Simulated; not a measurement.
# Be + HI (BeHI): an exchange reaction of three atoms

Aim: map the energy of Be + HI (the system Be + HI) over two coordinates, and find its wells, ridges and stiffness.

The runs use an electronic-structure code; RKS PBE0-D4/def2-SVPD.

## 1. The part Be alone

File input.yaml:

```yaml
crystal:
  periodic: [false, false, false]
  atoms:
    - { symbol: Be, position_ang: [0.0, 0.0, 0.0] }
basis:
  gaussian: { orbitals: def2-SVPD }
hamiltonian:
  xc: pbe0
```

Run with:

```
$ dft run input.yaml --threads 1 --pin off --max-ram 2560MiB --backend cpu --events-out ev --progress --plain --runs-dir out
```

The log of the run:

```text
Warning: RAYON_NUM_THREADS=1 ignored (pool sized by the plan → 1); use --threads N
Engine: dft, x86_64-unknown-linux-gnu
Functional definition: PBE0
  parameter a = 0.25
  parameter kappa = 0.804
  parameter beta = 0.06672455060314922
  exchange = (1 - a)*pbe_x(kappa = kappa, mu = beta*pi^2/3) + a*exact_x
  correlation = pbe_c(beta = beta)
124 factors; their error is unknown
mean field evaluation 1: about -397.7989 eV, gradient 6.4e-2 eV
mean field evaluation 2: about -397.7910 eV, gradient 7.1e-2 eV
mean field evaluation 4: about -397.7910 eV, gradient 4.9e-5 eV
mean field -397.79097237 eV, -14.6185486023 hartree, gradient 3.1e-5 eV, S^2 0.000000; 0 other end points of the search recorded, 0 dependent functions left out
reference -397.79099105 eV, -14.6185492887 hartree; 2, 2 occupied and 10, 10 virtual orbitals, 124 factors
Total energy: -397.79099105 eV, -14.6185492887 hartree
```

Run time: 0.08 s. Hardware: 1 thread of Intel Xeon 6975P-C (Granite Rapids), shared host; peak memory 0.084 GiB.

## 2. The part HI alone

File input.yaml:

```yaml
crystal:
  periodic: [false, false, false]
  atoms:
    - { symbol: H, position_ang: [0.0, 0.0, 0.0] }
    - { symbol: I, position_ang: [1.7, 0.0, 0.0] }
basis:
  gaussian: { orbitals: def2-SVPD }
hamiltonian:
  xc: pbe0
  dispersion: d4
output:
  forces: true
relax:
  f_tol: 0.003
  max_steps: 120
```

Run with:

```
$ dft run input.yaml --threads 1 --pin off --max-ram 2560MiB --backend cpu --events-out ev --progress --plain --runs-dir out
```

The log of the run (excerpt; [...] marks lines left out):

```text
Warning: RAYON_NUM_THREADS=1 ignored (pool sized by the plan → 1); use --threads N
[...]
[... 1 set-up line as earlier in the session ...]
[...]
584 factors; integrals over basis functions are off by at most 4.1e-4 eV
[...]
mean field -8117.33354190 eV, -298.3065055387 hartree, gradient 6.6e-6 eV, S^2 0.000000; 0 other end points of the search recorded, 0 dependent functions left out
[...]
reference -8117.33357800 eV, -298.3065068653 hartree; 13, 13 occupied and 30, 30 virtual orbitals, 584 factors
relax step   1: F+E_penalty+E_count = -8117.34068524 eV  Δ(F+E_penalty+E_count) = +0.000e0 eV  max|allowed force component| = 1.388e0 eV/Å  Δτ_max = 0.0000 Å  (21 SCF iters, accepted)
[...]
relax step   5: F+E_penalty+E_count = -8117.40175157 eV  Δ(F+E_penalty+E_count) = +3.498e-6 eV  max|allowed force component| = 1.340e-2 eV/Å  Δτ_max = 0.0005 Å  (17 SCF iters, rejected (line search))
[...]
relax step   6: F+E_penalty+E_count = -8117.40175601 eV  Δ(F+E_penalty+E_count) = -9.436e-7 eV  max|allowed force component| = 3.830e-6 eV/Å  Δτ_max = 0.0002 Å  (16 SCF iters, accepted)
584 factors; integrals over basis functions are off by at most 4.7e-4 eV
mean field -8117.39462547 eV, -298.3087503184 hartree, gradient 4.1e-6 eV, S^2 0.000000; 1 other end points of the search recorded, 0 dependent functions left out
[...]
reference -8117.39466156 eV, -298.3087516445 hartree; 13, 13 occupied and 30, 30 virtual orbitals, 584 factors
Total energy: -8117.40179209 eV, -298.3090136868 hartree
Atom 0 at     0.041361     0.000000     0.000000 Å, force    -0.000004     0.000000     0.000000 eV/Å
Atom 1 at     1.658639    -0.000000    -0.000000 Å, force     0.000004    -0.000000    -0.000000 eV/Å
Dipole moment:    -0.099351    -0.000000    -0.000000 e Å
```

It took 4.4 s on 1 thread of Intel Xeon 6975P-C (Granite Rapids), shared host; peak memory 0.12 GiB.

Energy and force along the way:

```csv
step,energy from step 1 (eV),largest force component (eV/Å)
1,0.0000,1.3877
2,-0.0128,1.5434
3,-0.0607,0.1299
4,-0.0611,0.0062
5,-0.0611,0.0134
6,-0.0611,0.0000
```

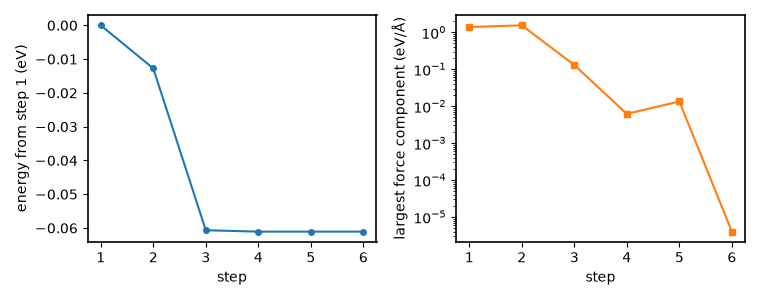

Energy and largest force along the relaxation.

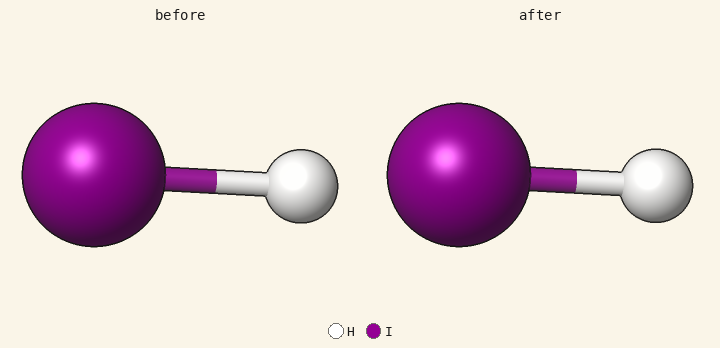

The geometry before (left) and after (right).

The bond:

```csv
bond,before (Å),after (Å),change (Å)
H1–I2,1.700,1.617,-0.083
```

## 3. Setting up the map

First coordinate, distance Be1–H2: 17 values from 1.016 to 2.616 Å. Second coordinate, distance H2–I3: 17 values from 1.360 to 2.960 Å.

Nothing else is relaxed (the angle Be1–H2–I3 is fixed at 180 degrees). Energies count from Be far from the relaxed HI (each part in its own basis).

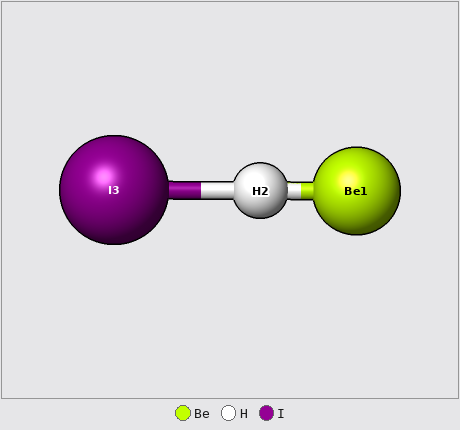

The geometry at distance Be1–H2 = 1.016 Å, distance H2–I3 = 1.542 Å.

Of the runs on the grid, 3 are shown in the steps below; the others differ only in the two coordinates.

## 4. Point distance Be1–H2 = 1.999 Å, distance H2–I3 = 1.713 Å

File input.yaml:

```yaml
crystal:
  periodic: [false, false, false]
  atoms:
    - { symbol: Be, position_ang: [-1.999, 0.0, 0.0] }
    - { symbol: H, position_ang: [0.0, 0.0, 0.0] }
    - { symbol: I, position_ang: [1.713, 0.0, 0.0] }
basis:
  gaussian: { orbitals: def2-SVPD }
hamiltonian:
  xc: pbe0
  dispersion: d4
output:
  forces: true
```

Run with:

```
$ dft run input.yaml --threads 1 --pin off --max-ram 2560MiB --backend cpu --events-out ev --progress --plain --runs-dir out
```

The log of the run (excerpt; [...] marks lines left out):

```text
Warning: RAYON_NUM_THREADS=1 ignored (pool sized by the plan → 1); use --threads N
[...]
[... 1 set-up line as earlier in the session ...]
[...]
675 factors; integrals over basis functions are off by at most 6.4e-4 eV
[...]
mean field -8515.26573242 eV, -312.9302438119 hartree, gradient 7.3e-5 eV, S^2 0.000000; 0 other end points of the search recorded, 0 dependent functions left out
[...]
reference -8515.26576736 eV, -312.9302450959 hartree; 15, 15 occupied and 40, 40 virtual orbitals, 675 factors
Total energy: -8515.31771858 eV, -312.9321542680 hartree
Atom 0 at    -1.999000     0.000000     0.000000 Å, force     0.017442    -0.000000    -0.000000 eV/Å
Atom 1 at     0.000000     0.000000     0.000000 Å, force     0.377154     0.000000     0.000000 eV/Å
Atom 2 at     1.713000     0.000000     0.000000 Å, force    -0.394596    -0.000000    -0.000000 eV/Å
Dipole moment:    -0.400991     0.000000    -0.000000 e Å
```

It took 1.3 s on 1 thread of Intel Xeon 6975P-C (Granite Rapids), shared host; peak memory 0.12 GiB.

Energy on the map's scale: −12 kJ/mol.

## 5. Point distance Be1–H2 = 1.016 Å, distance H2–I3 = 1.542 Å

File input.yaml:

```yaml
crystal:
  periodic: [false, false, false]
  atoms:
    - { symbol: Be, position_ang: [-1.016, 0.0, 0.0] }
    - { symbol: H, position_ang: [0.0, 0.0, 0.0] }
    - { symbol: I, position_ang: [1.542, 0.0, 0.0] }
basis:
  gaussian: { orbitals: def2-SVPD }
hamiltonian:
  xc: pbe0
  dispersion: d4
output:
  forces: true
```

Run with:

```
$ dft run input.yaml --threads 1 --pin off --max-ram 2560MiB --backend cpu --events-out ev --progress --plain --runs-dir out
```

The log of the run (excerpt; [...] marks lines left out):

```text
Warning: RAYON_NUM_THREADS=1 ignored (pool sized by the plan → 1); use --threads N
[...]
[... 1 set-up line as earlier in the session ...]
[...]
675 factors; integrals over basis functions are off by at most 4.7e-4 eV
[...]
mean field -8511.65940776 eV, -312.7977138252 hartree, gradient 5.6e-5 eV, S^2 0.000000; 0 other end points of the search recorded, 0 dependent functions left out
[...]
reference -8511.65944086 eV, -312.7977150415 hartree; 15, 15 occupied and 40, 40 virtual orbitals, 675 factors
Total energy: -8511.69440734 eV, -312.7990000359 hartree
Atom 0 at    -1.016000     0.000000     0.000000 Å, force   -13.988098    -0.000000     0.000000 eV/Å
Atom 1 at     0.000000     0.000000     0.000000 Å, force     7.868153     0.000000    -0.000000 eV/Å
Atom 2 at     1.542000     0.000000     0.000000 Å, force     6.119945    -0.000000     0.000000 eV/Å
Dipole moment:     0.209003     0.000000    -0.000000 e Å
```

It took 1.1 s on 1 thread of Intel Xeon 6975P-C (Granite Rapids), shared host; peak memory 0.12 GiB.

On the map this point reads 338 kJ/mol.

## 6. Grid point distance Be1–H2 = 1.884 Å, distance H2–I3 = 1.807 Å

File input.yaml:

```yaml
crystal:
  periodic: [false, false, false]
  atoms:
    - { symbol: Be, position_ang: [-1.884, 0.0, 0.0] }
    - { symbol: H, position_ang: [0.0, 0.0, 0.0] }
    - { symbol: I, position_ang: [1.807, 0.0, 0.0] }
basis:
  gaussian: { orbitals: def2-SVPD }
hamiltonian:
  xc: pbe0
  dispersion: d4
output:
  forces: true
```

Run with:

```
$ dft run input.yaml --threads 1 --pin off --max-ram 2560MiB --backend cpu --events-out ev --progress --plain --runs-dir out
```

The log of the run (excerpt; [...] marks lines left out):

```text
Warning: RAYON_NUM_THREADS=1 ignored (pool sized by the plan → 1); use --threads N
[...]
[... 1 set-up line as earlier in the session ...]
[...]
675 factors; integrals over basis functions are off by at most 6.8e-4 eV
[...]
mean field -8515.20291401 eV, -312.9279352779 hartree, gradient 4.1e-5 eV, S^2 0.000000; 0 other end points of the search recorded, 0 dependent functions left out
[...]
reference -8515.20294900 eV, -312.9279365641 hartree; 15, 15 occupied and 40, 40 virtual orbitals, 675 factors
Total energy: -8515.25550889 eV, -312.9298681043 hartree
Atom 0 at    -1.884000     0.000000     0.000000 Å, force     0.133397    -0.000000     0.000000 eV/Å
Atom 1 at     0.000000     0.000000     0.000000 Å, force     0.900520     0.000000    -0.000000 eV/Å
Atom 2 at     1.807000     0.000000     0.000000 Å, force    -1.033917    -0.000000     0.000000 eV/Å
Dipole moment:    -0.523012    -0.000000     0.000000 e Å
```

It took 1.1 s on 1 thread of Intel Xeon 6975P-C (Granite Rapids), shared host; peak memory 0.12 GiB.

That is −6 kJ/mol from the zero.

## 7. The map

289 points were computed. Energies in kJ/mol, from Be far from the relaxed HI (each part in its own basis); the table lists every other line.

| distance H2–I3 (Å) ↓, distance Be1–H2 (Å) → | 1.016 | 1.123 | 1.280 | 1.463 | 1.666 | 1.884 | 2.117 | 2.361 | 2.616 |
| --- | --- | --- | --- | --- | --- | --- | --- | --- | --- |
| 2.960 | 254 | 169 | 118 | 116 | 144 | 184 | 226 | 262 | 292 |
| 2.705 | 240 | 153 | 98 | 92 | 115 | 150 | 187 | 219 | 245 |
| 2.461 | 227 | 137 | 77 | 66 | 82 | 110 | 141 | 168 | 189 |
| 2.228 | 219 | 124 | 58 | 39 | 47 | 67 | 89 | 110 | 126 |
| 2.010 | 221 | 121 | 46 | 17 | 15 | 25 | 39 | 52 | 63 |
| 1.807 | 244 | 137 | 51 | 10 | −5 | −6 | −1 | 5 | 11 |
| 1.624 | 297 | 183 | 87 | 32 | 5 | −7 | −11 | −11 | −10 |
| 1.467 | 389 | 270 | 165 | 100 | 62 | 39 | 28 | 23 | 22 |
| 1.360 | 498 | 376 | 266 | 194 | 148 | 120 | 104 | 96 | 93 |

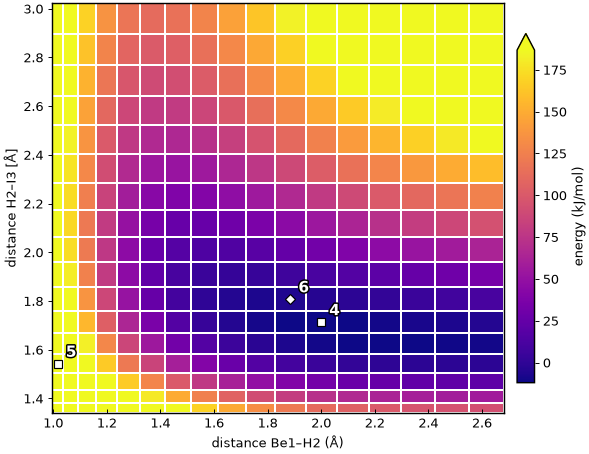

The map; numbers mark the steps of this session that print a point's run. The picture shows one coloured cell a grid point, one colour for all values above the top of the scale.

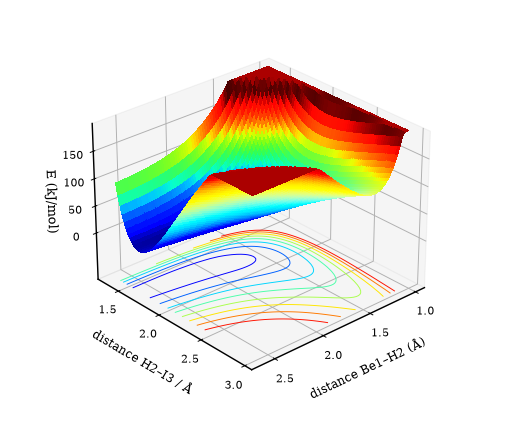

The same map in relief. In the figure: a relief with its contours projected below, the highest walls cut off.

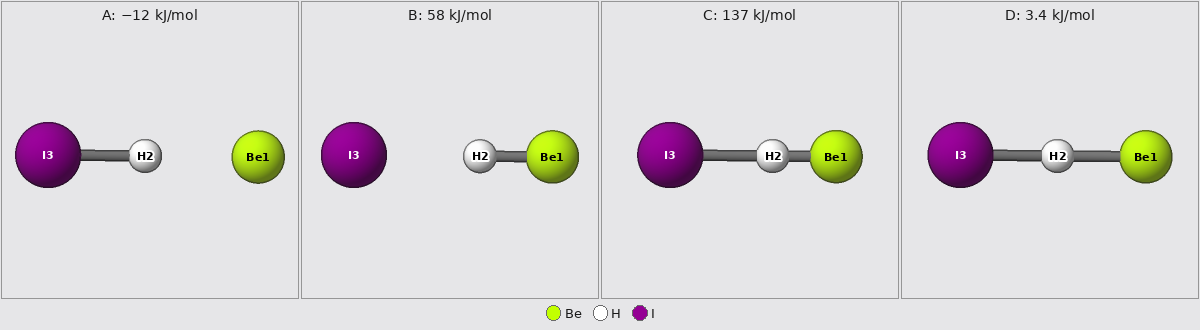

Structures on the grid, at one scale: A at distance Be1–H2 = 1.999 Å, distance H2–I3 = 1.713 Å; B at distance Be1–H2 = 1.280 Å, distance H2–I3 = 2.228 Å; C at distance Be1–H2 = 1.123 Å, distance H2–I3 = 1.807 Å; D at distance Be1–H2 = 1.562 Å, distance H2–I3 = 1.713 Å.

On the same grid, dipole moment (D):

| distance H2–I3 (Å) ↓, distance Be1–H2 (Å) → | 1.016 | 1.123 | 1.280 | 1.463 | 1.666 | 1.884 | 2.117 | 2.361 | 2.616 |
| --- | --- | --- | --- | --- | --- | --- | --- | --- | --- |
| 2.960 | 8.1 | 8.1 | 8.1 | 8.0 | 7.9 | 7.6 | 7.3 | 6.8 | 6.3 |
| 2.705 | 7.4 | 7.4 | 7.4 | 7.3 | 7.1 | 6.9 | 6.5 | 6.0 | 5.4 |
| 2.461 | 6.4 | 6.5 | 6.5 | 6.4 | 6.2 | 5.9 | 5.5 | 5.0 | 4.4 |
| 2.228 | 5.2 | 5.3 | 5.3 | 5.3 | 5.1 | 4.9 | 4.5 | 4.0 | 3.4 |
| 2.010 | 3.8 | 3.9 | 4.0 | 4.0 | 3.9 | 3.7 | 3.4 | 3.0 | 2.5 |
| 1.807 | 2.0 | 2.2 | 2.4 | 2.6 | 2.6 | 2.5 | 2.3 | 2.1 | 1.8 |
| 1.624 | 0.0 | 0.4 | 0.8 | 1.1 | 1.3 | 1.5 | 1.5 | 1.4 | 1.3 |
| 1.467 | 2.0 | 1.4 | 0.8 | 0.2 | 0.3 | 0.6 | 0.8 | 0.9 | 1.0 |
| 1.360 | 3.4 | 2.7 | 1.8 | 1.0 | 0.4 | 0.1 | 0.5 | 0.7 | 0.8 |

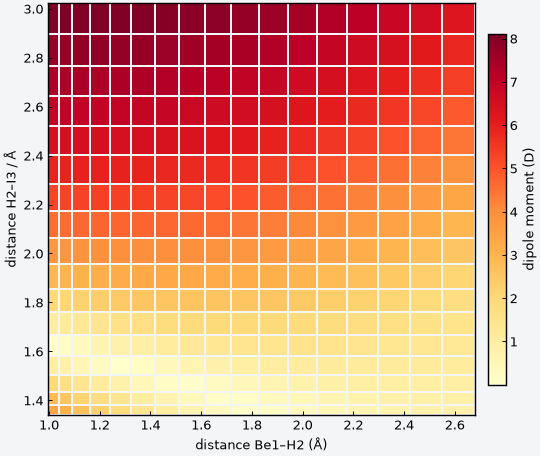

The dipole moment over the grid. Drawn: one coloured cell a grid point.

## 8. Outcome

| quantity | value |
| --- | --- |
| lowest point | distance Be1–H2 = 1.999 Å, distance H2–I3 = 1.713 Å, −12 kJ/mol |
| highest computed point | distance Be1–H2 = 1.016 Å, distance H2–I3 = 1.360 Å, 510 kJ/mol above the lowest |
| dipole moment (D) | 0.0 at distance Be1–H2 = 1.016 Å, distance H2–I3 = 1.624 Å to 8.1 at distance Be1–H2 = 1.123 Å, distance H2–I3 = 2.960 Å; 1.9 at the lowest point |
| time for the whole task | 6 min on 1 thread, shared host |

**Reading.** The lowest computed point is at distance Be1–H2 = 1.999 Å, distance H2–I3 = 1.713 Å, −12 kJ/mol from Be far from the relaxed HI (each part in its own basis). The highest computed point, distance Be1–H2 = 1.016 Å, distance H2–I3 = 1.360 Å, lies 510 kJ/mol above the lowest. The reference is spin-restricted, so regions with a bond pulled apart lie too high.
